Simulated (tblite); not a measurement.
# Run report: C4H9F3Si2, geometry relaxation (part 1 of 2)

The run: geometry relaxation of C4H9F3Si2. Method and program: GFN2-xTB geometry optimisation, gas phase (tblite 0.8.0).

It belongs to a series of runs on one base structure; here: constitutional isomer.

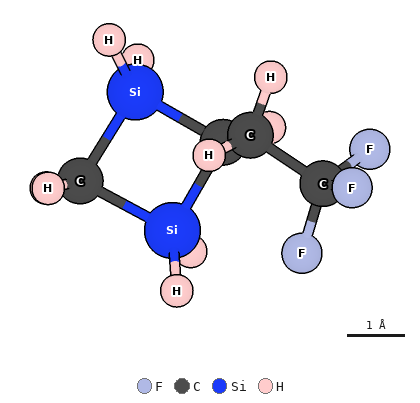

*The structure as given in the input (ball-and-stick view, seen at a tilt).*

Bond lengths as drawn: C–C 1.51 to 1.55 Å, C–F 1.35 to 1.40 Å, C–H 1.09 to 1.12 Å, C–Si 1.85 to 1.86 Å and H–Si 1.46 to 1.47 Å.

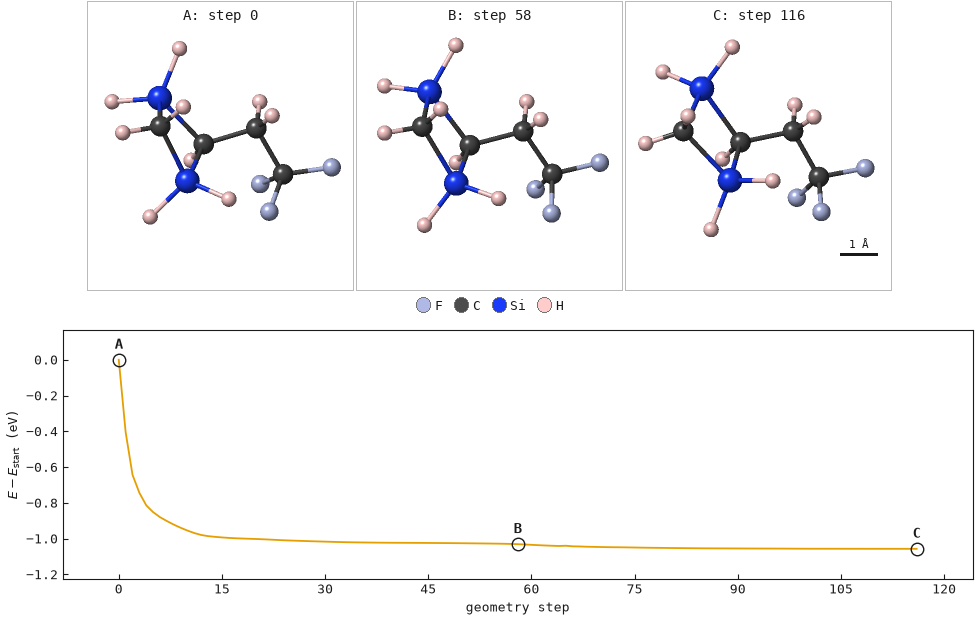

*Frames of the relaxation (ball-and-stick view, seen at a tilt) above the curves, on which the letters mark them (steps are counted from 0).*

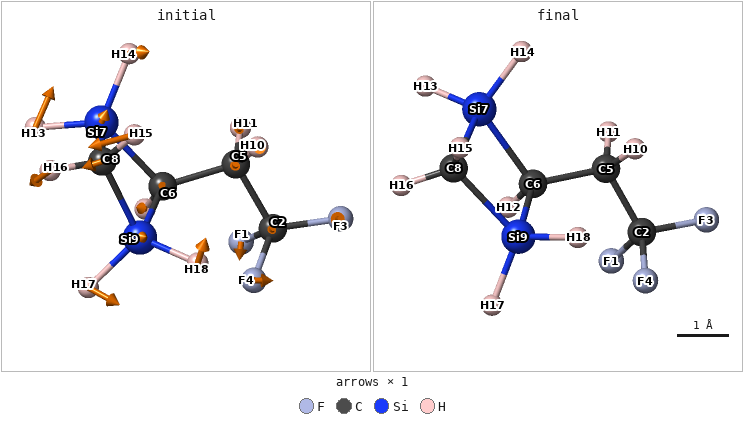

*Before (left) and after (right) the relaxation, at one scale (ball-and-stick view, seen at a tilt). The orange arrows give the displacements, at true length.*

The largest move after the best rigid fit is that of H15, 0.96 Å. By element the largest moves are H 0.96 Å, F 0.46 Å, C 0.44 Å, Si 0.32 Å. Among the contacts that change: C6–Si7 1.848 → 1.929 Å, C6–Si9 1.857 → 1.930 Å, C8–Si9 1.860 → 1.922 Å, F1–C2 1.402 → 1.342 Å. Among the angles that change: F1–C2–C5 103.6° → 112.8°, F1–C2–F3 114.6° → 106.0°, F3–C2–F4 113.9° → 105.9°. Over 116 geometry steps the energy falls by 1.057 eV. The largest force component goes from 2.5 to 0.009 eV/Å. (Atoms are counted from 1 in the order of the input.)

The input that produced these results follows, with the program's output.

The input
```
{"job": {"kind": "relax", "xc": "GFN2-xTB", "basis": "xTB"}, "charge": 0, "multiplicity": 1}
F     -2.680500    -1.249100     0.191100
C     -2.417800     0.068600    -0.210800
F     -3.455000     0.916100    -0.066300
F     -1.921400    -0.000800    -1.510300
C     -1.211000     0.482900     0.663000
C     -0.133900    -0.502000     0.291500
Si     1.501700    -0.314800     1.130500
C      2.216700     0.512600    -0.371700
Si     0.768800    -0.194100    -1.301800
H     -0.928400     1.527600     0.470600
H     -1.546700     0.281200     1.695700
H     -0.518400    -1.543900     0.393000
H      2.121700    -1.608100     1.433500
H      1.490800     0.633100     2.241700
H      2.277200     1.615900    -0.311800
H      3.159000     0.028700    -0.646500
H      1.094700    -1.472500    -1.931200
H      0.173800     0.824900    -2.171700
```

The first line tells a small driver script what to run in tblite; the rest is the geometry in Å.

Run as:
```bash
OMP_NUM_THREADS=1 python <driver script> task.json out
```

What the program printed
```
step      E/eV     max force
  0    -836.83347    2.616
  1    -837.23873    1.701
  2    -837.47681    0.846
  3    -837.57769    0.777
  4    -837.64738    0.670
  5    -837.68548    0.572
  6    -837.71353    0.509
  7    -837.73518    0.374
  8    -837.75506    0.322
  9    -837.77274    0.283
 10    -837.78853    0.373
 11    -837.80235    0.345
 12    -837.81309    0.221
 13    -837.81940    0.172
 14    -837.82334    0.154
 15    -837.82658    0.142
 16    -837.82925    0.131
 17    -837.83130    0.108
 18    -837.83282    0.097
 19    -837.83411    0.083
 20    -837.83545    0.096
 21    -837.83697    0.098
 22    -837.83876    0.094
 23    -837.84072    0.096
 24    -837.84253    0.089
 25    -837.84400    0.094
 26    -837.84530    0.082
 27    -837.84659    0.080
 28    -837.84786    0.086
 29    -837.84903    0.072
 30    -837.85012    0.079
 31    -837.85123    0.078
 32    -837.85234    0.090
 33    -837.85329    0.096
 34    -837.85397    0.069
 35    -837.85450    0.062
 36    -837.85502    0.059
 37    -837.85554    0.063
 38    -837.85595    0.043
 39    -837.85624    0.048
 40    -837.85647    0.036
 41    -837.85666    0.031
 42    -837.85684    0.030
 43    -837.85701    0.038
 44    -837.85721    0.050
 45    -837.85748    0.047
 46    -837.85778    0.046
 47    -837.85807    0.048
 48    -837.85834    0.042
 49    -837.85866    0.058
 50    -837.85906    0.063
 51    -837.85952    0.046
 52    -837.85997    0.051
 53    -837.86038    0.049
 54    -837.86082    0.054
 55    -837.86135    0.056
 56    -837.86202    0.065
 57    -837.86293    0.081
 58    -837.86423    0.105
 59    -837.86596    0.114
 60    -837.86796    0.107
 61    -837.86993    0.096
 62    -837.87165    0.080
 63    -837.87311    0.074
 64    -837.87443    0.081
 65    -837.87307    0.201
 66    -837.87635    0.107
 67    -837.87708    0.082
 68    -837.87854    0.088
 69    -837.87933    0.065
 70    -837.88021    0.053
 71    -837.88096    0.040
 72    -837.88146    0.045
 73    -837.88181    0.057
 74    -837.88234    0.065
 75    -837.88301    0.063
 76    -837.88371    0.075
 77    -837.88428    0.083
 78    -837.88471    0.057
 79    -837.88512    0.049
 80    -837.88564    0.042
 81    -837.88604    0.058
 82    -837.88645    0.065
 83    -837.88681    0.052
 84    -837.88717    0.044
 85    -837.88749    0.054
 86    -837.88771    0.037
 87    -837.88784    0.038
 88    -837.88795    0.031
 89    -837.88810    0.024
 90    -837.88827    0.036
 91    -837.88846    0.036
 92    -837.88861    0.022
 93    -837.88871    0.026
 94    -837.88879    0.027
 95    -837.88890    0.025
 96    -837.88905    0.030
 97    -837.88923    0.034
 98    -837.88941    0.031
 99    -837.88959    0.031
100    -837.88972    0.020
101    -837.88979    0.016
102    -837.88982    0.013
103    -837.88985    0.012
104    -837.88989    0.014
105    -837.88994    0.014
106    -837.88999    0.017
107    -837.89004    0.015
108    -837.89008    0.014
109    -837.89013    0.013
110    -837.89017    0.015
111    -837.89021    0.014
112    -837.89024    0.014
113    -837.89027    0.014
114    -837.89030    0.012
115    -837.89033    0.012
116    -837.89035    0.010
```

Trajectory as extended XYZ (Å, eV, eV/Å), 27 of the 117 frames kept, from step=0 to step=116
```
18
Properties=species:S:1:pos:R:3:forces:R:3 step=0 energy=-836.83347
F    -2.6805   -1.2491    0.1911   -0.9800   1.8140  -1.0410
C    -2.4178    0.0686   -0.2108    2.1360  -0.4400   0.6080
F    -3.4550    0.9161   -0.0663    0.3670  -1.3070  -0.7310
F    -1.9214   -0.0008   -1.5103   -2.2280   0.0550   0.9970
C    -1.2110    0.4829    0.6630   -0.8140  -0.5250   0.0060
C    -0.1339   -0.5020    0.2915   -0.9110  -1.2940   0.5920
Si    1.5017   -0.3148    1.1305    1.1200   0.1020   2.3620
C     2.2167    0.5126   -0.3717    1.2770   0.4140  -0.1740
Si    0.7688   -0.1941   -1.3018   -0.3730   0.3160  -2.4790
H    -0.9284    1.5276    0.4706   -0.2040  -0.4070   0.2290
H    -1.5467    0.2812    1.6957    0.2080   0.6010  -0.1940
H    -0.5184   -1.5439    0.3930    0.0730   0.7600  -0.0420
H     2.1217   -1.6081    1.4335   -0.0600   0.1000   0.0440
H     1.4908    0.6331    2.2417   -0.0460  -0.1060   0.2850
H     2.2772    1.6159   -0.3118    0.2960  -0.8180  -0.2070
H     3.1590    0.0287   -0.6465    0.0090   0.7940  -0.0890
H     1.0947   -1.4725   -1.9312   -0.0410   0.0560  -0.0710
H     0.1738    0.8249   -2.1717    0.1710  -0.1160  -0.0930
18
Properties=species:S:1:pos:R:3:forces:R:3 step=4 energy=-837.64738
F    -2.7762   -1.1693    0.1308   -0.2780  -0.4590   0.1360
C    -2.3508    0.0576   -0.1839   -0.4990  -0.1580  -0.2690
F    -3.4352    0.8325   -0.1117   -0.3500   0.5010   0.2750
F    -2.0693    0.0068   -1.4907    0.0850   0.0310  -0.4120
C    -1.1992    0.4521    0.6762    0.0080  -0.1540  -0.0780
C    -0.1035   -0.5319    0.3091    0.1530  -0.0720  -0.0010
Si    1.5536   -0.3010    1.2200    0.0750   0.0830   0.0350
C     2.2376    0.4892   -0.3674    0.1690  -0.0890  -0.0290
Si    0.7647   -0.1801   -1.3803   -0.0010   0.0340   0.1740
H    -0.9433    1.4906    0.4887    0.1160   0.0660  -0.0080
H    -1.5395    0.3314    1.7055    0.0870   0.0970   0.1380
H    -0.5310   -1.5341    0.3960    0.1300   0.0600   0.0140
H     2.1293   -1.6165    1.4510    0.1120  -0.0350   0.2300
H     1.4873    0.6499    2.3095    0.0160   0.0210   0.3850
H     2.3099    1.5750   -0.3301    0.0720  -0.1460  -0.0560
H     3.1972    0.0887   -0.6663    0.1790   0.1850  -0.0950
H     1.0924   -1.4789   -1.9541   -0.0510   0.0270  -0.2240
H     0.1670    0.8443   -2.2139   -0.0220   0.0080  -0.2170
18
Properties=species:S:1:pos:R:3:forces:R:3 step=9 energy=-837.77274
F    -2.8641   -1.1913    0.1121   -0.0900   0.1840  -0.0840
C    -2.4177    0.0382   -0.2036    0.1110   0.1700   0.1950
F    -3.4654    0.8776   -0.0716    0.0850  -0.1370   0.0040
F    -2.1310    0.0089   -1.5192   -0.2030   0.0020   0.1430
C    -1.2252    0.4237    0.6528    0.2000   0.0110   0.0630
C    -0.0844   -0.5295    0.3178    0.0610   0.0810  -0.0970
Si    1.5868   -0.2792    1.2587   -0.1310   0.0080  -0.1720
C     2.2781    0.4627   -0.3684   -0.0480   0.0050   0.0270
Si    0.7731   -0.1721   -1.3824    0.1160  -0.0390   0.1170
H    -0.9358    1.4628    0.4785   -0.1690  -0.0580  -0.2200
H    -1.5165    0.3551    1.7064   -0.1410  -0.1310  -0.0930
H    -0.4928   -1.5372    0.4024    0.1370  -0.0620   0.0190
H     2.1558   -1.6065    1.5201    0.0120   0.1680   0.1650
H     1.4950    0.6380    2.4029    0.0590  -0.1560  -0.0380
H     2.3308    1.5470   -0.3449   -0.0320   0.0830   0.0280
H     3.2581    0.1331   -0.6956    0.0090  -0.1060   0.0310
H     1.0731   -1.4565   -2.0154   -0.0520   0.0770  -0.1200
H     0.1734    0.8315   -2.2623    0.0760  -0.0990   0.0310
18
Properties=species:S:1:pos:R:3:forces:R:3 step=13 energy=-837.81940
F    -2.9176   -1.1737    0.0993   -0.0070  -0.0370   0.1680
C    -2.4376    0.0463   -0.1892   -0.0160  -0.0880  -0.0900
F    -3.4690    0.8956   -0.0350    0.0250   0.0690   0.0900
F    -2.1867    0.0151   -1.5082    0.0110   0.1150  -0.1040
C    -1.2252    0.4101    0.6417   -0.0270  -0.0290  -0.0340
C    -0.0742   -0.5240    0.3081    0.0490  -0.0850   0.0040
Si    1.5848   -0.2667    1.2541    0.0800   0.0050   0.0570
C     2.3010    0.4607   -0.3673   -0.0340   0.0410  -0.0030
Si    0.7976   -0.1753   -1.3747    0.0160  -0.0230  -0.1520
H    -0.9615    1.4457    0.4273   -0.0660   0.0500  -0.0190
H    -1.5280    0.3367    1.6891   -0.0090  -0.0110   0.0290
H    -0.4400   -1.5464    0.4074   -0.0230  -0.0250  -0.0270
H     2.1718   -1.5636    1.5916    0.0140   0.0190   0.0510
H     1.5112    0.5951    2.4353   -0.0030   0.0270  -0.0320
H     2.3335    1.5481   -0.3455    0.0470   0.0040   0.0050
H     3.2830    0.1308   -0.6985   -0.0810  -0.0260   0.1170
H     1.0524   -1.4283   -2.0727    0.0330  -0.0800  -0.0650
H     0.1957    0.8000   -2.2744   -0.0070   0.0740   0.0050
18
Properties=species:S:1:pos:R:3:forces:R:3 step=18 energy=-837.83282
F    -2.9322   -1.1697    0.1193    0.0080  -0.0100  -0.0630
C    -2.4441    0.0415   -0.1914   -0.0120   0.0330   0.0370
F    -3.4586    0.9082   -0.0068   -0.0230   0.0170   0.0310
F    -2.2113    0.0338   -1.5150   -0.0610  -0.0580   0.0290
C    -1.2259    0.3992    0.6295    0.0810  -0.0110   0.0010
C    -0.0657   -0.5324    0.2997    0.0160  -0.0130  -0.0550
Si    1.5919   -0.2621    1.2587   -0.0940  -0.0110  -0.0230
C     2.2959    0.4656   -0.3664   -0.0090  -0.0240   0.0110
Si    0.8061   -0.1831   -1.3949   -0.0170  -0.0040   0.0520
H    -0.9841    1.4407    0.4103    0.0400  -0.0070   0.0060
H    -1.5293    0.3283    1.6787    0.0320  -0.0180  -0.0120
H    -0.4296   -1.5564    0.4020   -0.0170   0.0100  -0.0250
H     2.1832   -1.5494    1.6262    0.0170   0.0110   0.0070
H     1.5149    0.5952    2.4404   -0.0180   0.0730  -0.0100
H     2.3450    1.5524   -0.3457    0.0070  -0.0130  -0.0200
H     3.2782    0.1214   -0.6731    0.0140  -0.0230   0.0260
H     1.0559   -1.4366   -2.1058    0.0290   0.0280  -0.0050
H     0.2010    0.8096   -2.2774    0.0080   0.0210   0.0130
18
Properties=species:S:1:pos:R:3:forces:R:3 step=22 energy=-837.83876
F    -2.9351   -1.1700    0.1167   -0.0420   0.0040   0.0620
C    -2.4497    0.0447   -0.1848   -0.0020  -0.0410  -0.0380
F    -3.4552    0.9183    0.0197    0.0040  -0.0460   0.0220
F    -2.2402    0.0301   -1.5111   -0.0050   0.0550  -0.0450
C    -1.2170    0.3922    0.6197   -0.0730   0.0190   0.0090
C    -0.0646   -0.5417    0.2839   -0.0290  -0.0200   0.0480
Si    1.5765   -0.2613    1.2618    0.0630   0.0320   0.0230
C     2.2916    0.4621   -0.3623    0.0330  -0.0180   0.0160
Si    0.8075   -0.1866   -1.4013    0.0740   0.0410  -0.0400
H    -0.9806    1.4352    0.4058    0.0770   0.0090  -0.0180
H    -1.5152    0.3185    1.6688    0.0320  -0.0170   0.0550
H    -0.4326   -1.5622    0.3895   -0.0270  -0.0440  -0.0360
H     2.1924   -1.5374    1.6446   -0.0460   0.0670  -0.0090
H     1.5088    0.6183    2.4340   -0.0510  -0.0010  -0.0760
H     2.3534    1.5494   -0.3519   -0.0140  -0.0450  -0.0020
H     3.2770    0.1081   -0.6494   -0.0090  -0.0230  -0.0070
H     1.0681   -1.4329   -2.1232    0.0100   0.0500   0.0060
H     0.2061    0.8218   -2.2721    0.0040  -0.0210   0.0270
18
Properties=species:S:1:pos:R:3:forces:R:3 step=27 energy=-837.84659
F    -2.9526   -1.1680    0.1292    0.0230  -0.0170   0.0010
C    -2.4608    0.0425   -0.1796   -0.0150   0.0200   0.0390
F    -3.4542    0.9188    0.0618   -0.0620   0.0280  -0.0110
F    -2.2849    0.0429   -1.5117    0.0290   0.0170   0.0450
C    -1.2147    0.3812    0.6085    0.0670  -0.0380   0.0130
C    -0.0668   -0.5581    0.2694    0.0560  -0.0240  -0.0410
Si    1.5643   -0.2513    1.2640   -0.0390  -0.0200  -0.0210
C     2.2982    0.4509   -0.3542    0.0180   0.0030  -0.0330
Si    0.8251   -0.1835   -1.4083   -0.0530  -0.0260   0.0220
H    -0.9568    1.4202    0.3935   -0.0280  -0.0230  -0.0060
H    -1.4888    0.3028    1.6647   -0.0420   0.0300  -0.0020
H    -0.4399   -1.5802    0.3605    0.0300   0.0200  -0.0050
H     2.1939   -1.5046    1.6748   -0.0140  -0.0350   0.0270
H     1.4805    0.6554    2.4083   -0.0690   0.0400  -0.0010
H     2.3639    1.5357   -0.3594    0.0470   0.0220   0.0190
H     3.2811    0.0803   -0.6219    0.0380  -0.0030  -0.0390
H     1.0896   -1.4126   -2.1520    0.0180   0.0010  -0.0130
H     0.2143    0.8339   -2.2594   -0.0050   0.0050   0.0060
18
Properties=species:S:1:pos:R:3:forces:R:3 step=31 energy=-837.85123
F    -2.9563   -1.1681    0.1408    0.0070  -0.0050  -0.0410
C    -2.4686    0.0448   -0.1671    0.0120  -0.0080   0.0000
F    -3.4642    0.9187    0.0834    0.0430  -0.0070   0.0350
F    -2.3007    0.0591   -1.4996    0.0070  -0.0330   0.0020
C    -1.2081    0.3687    0.6056   -0.0550   0.0500   0.0160
C    -0.0633   -0.5712    0.2567   -0.0430   0.0220   0.0280
Si    1.5557   -0.2477    1.2607    0.0400  -0.0020   0.0160
C     2.3084    0.4446   -0.3568   -0.0170  -0.0110   0.0160
Si    0.8287   -0.1847   -1.4107    0.0520   0.0260  -0.0520
H    -0.9461    1.4037    0.3851   -0.0120   0.0490  -0.0060
H    -1.4809    0.3009    1.6625    0.0130  -0.0090   0.0300
H    -0.4375   -1.5914    0.3402    0.0300  -0.0400   0.0160
H     2.1865   -1.4925    1.6988   -0.0240  -0.0030   0.0300
H     1.4393    0.6865    2.3849   -0.0490  -0.0220  -0.0420
H     2.3829    1.5304   -0.3580    0.0530  -0.0380  -0.0070
H     3.2910    0.0621   -0.6181   -0.0400   0.0320  -0.0260
H     1.1080   -1.3994   -2.1714    0.0020  -0.0140  -0.0100
H     0.2165    0.8419   -2.2485   -0.0160   0.0110  -0.0060
18
Properties=species:S:1:pos:R:3:forces:R:3 step=36 energy=-837.85502
F    -2.9592   -1.1708    0.1408    0.0050  -0.0280  -0.0010
C    -2.4718    0.0438   -0.1574    0.0030  -0.0200  -0.0110
F    -3.4623    0.9170    0.1111   -0.0070   0.0090   0.0050
F    -2.3133    0.0657   -1.4907    0.0020   0.0040  -0.0190
C    -1.2082    0.3659    0.6064    0.0450  -0.0250  -0.0080
C    -0.0643   -0.5753    0.2492    0.0540  -0.0020  -0.0230
Si    1.5518   -0.2474    1.2581   -0.0170  -0.0080   0.0020
C     2.3147    0.4372   -0.3565    0.0090  -0.0010  -0.0220
Si    0.8372   -0.1814   -1.4188   -0.0430   0.0040   0.0040
H    -0.9449    1.4003    0.3784   -0.0240   0.0090   0.0240
H    -1.4705    0.2988    1.6666    0.0140   0.0030  -0.0020
H    -0.4260   -1.6025    0.3286   -0.0110   0.0570   0.0110
H     2.1746   -1.4833    1.7306   -0.0120   0.0090   0.0200
H     1.3917    0.7067    2.3573   -0.0090  -0.0040   0.0050
H     2.4117    1.5201   -0.3578   -0.0090   0.0120   0.0050
H     3.2925    0.0502   -0.6231    0.0090  -0.0460  -0.0090
H     1.1232   -1.3904   -2.1914   -0.0140   0.0320   0.0210
H     0.2144    0.8517   -2.2429    0.0060  -0.0060  -0.0030
18
Properties=species:S:1:pos:R:3:forces:R:3 step=40 energy=-837.85647
F    -2.9574   -1.1762    0.1390    0.0250   0.0000  -0.0050
C    -2.4700    0.0396   -0.1557    0.0000   0.0090   0.0100
F    -3.4582    0.9135    0.1225   -0.0070  -0.0140  -0.0130
F    -2.3173    0.0679   -1.4902    0.0020   0.0010   0.0170
C    -1.2037    0.3633    0.6055   -0.0180   0.0140   0.0000
C    -0.0596   -0.5736    0.2443   -0.0180   0.0050   0.0080
Si    1.5499   -0.2475    1.2562    0.0290   0.0220   0.0010
C     2.3183    0.4334   -0.3595    0.0010  -0.0090  -0.0010
Si    0.8351   -0.1768   -1.4210    0.0210   0.0200  -0.0070
H    -0.9495    1.4011    0.3820   -0.0020   0.0020  -0.0050
H    -1.4610    0.2974    1.6672   -0.0020  -0.0240  -0.0090
H    -0.4244   -1.5974    0.3266   -0.0130  -0.0190  -0.0070
H     2.1661   -1.4786    1.7478   -0.0030   0.0050   0.0140
H     1.3694    0.7135    2.3456    0.0090   0.0060   0.0180
H     2.4221    1.5164   -0.3572    0.0070  -0.0180  -0.0050
H     3.2922    0.0356   -0.6278   -0.0100  -0.0140   0.0000
H     1.1263   -1.3818   -2.1945   -0.0160  -0.0010  -0.0010
H     0.2130    0.8564   -2.2426   -0.0060   0.0150  -0.0140
18
Properties=species:S:1:pos:R:3:forces:R:3 step=45 energy=-837.85748
F    -2.9476   -1.1815    0.1377   -0.0020  -0.0140   0.0080
C    -2.4690    0.0384   -0.1532   -0.0040  -0.0130  -0.0140
F    -3.4608    0.9061    0.1275   -0.0280  -0.0050   0.0060
F    -2.3195    0.0709   -1.4874    0.0130   0.0070  -0.0230
C    -1.2037    0.3643    0.6053    0.0090  -0.0100   0.0080
C    -0.0591   -0.5710    0.2416    0.0180  -0.0020  -0.0130
Si    1.5516   -0.2421    1.2569   -0.0410  -0.0150   0.0180
C     2.3222    0.4276   -0.3612   -0.0050  -0.0010  -0.0040
Si    0.8354   -0.1685   -1.4242   -0.0280  -0.0130  -0.0120
H    -0.9537    1.4031    0.3830    0.0070   0.0050   0.0160
H    -1.4564    0.2872    1.6662   -0.0200   0.0170   0.0210
H    -0.4259   -1.5958    0.3217    0.0190   0.0240  -0.0100
H     2.1597   -1.4707    1.7665    0.0010   0.0130  -0.0020
H     1.3602    0.7207    2.3449    0.0210   0.0030  -0.0090
H     2.4344    1.5090   -0.3598    0.0300   0.0040  -0.0070
H     3.2905    0.0184   -0.6310    0.0060  -0.0020   0.0020
H     1.1212   -1.3750   -2.1986   -0.0150   0.0110  -0.0030
H     0.2117    0.8655   -2.2477    0.0200  -0.0090   0.0180
```

Time and hardware: the GFN2-xTB geometry optimisation behind this (18 atoms in its input) needed 1.7 s (wall time) on one thread of Arm Neoverse N1, with a peak memory of 0.18 GiB. The host was shared, so the time is rough.
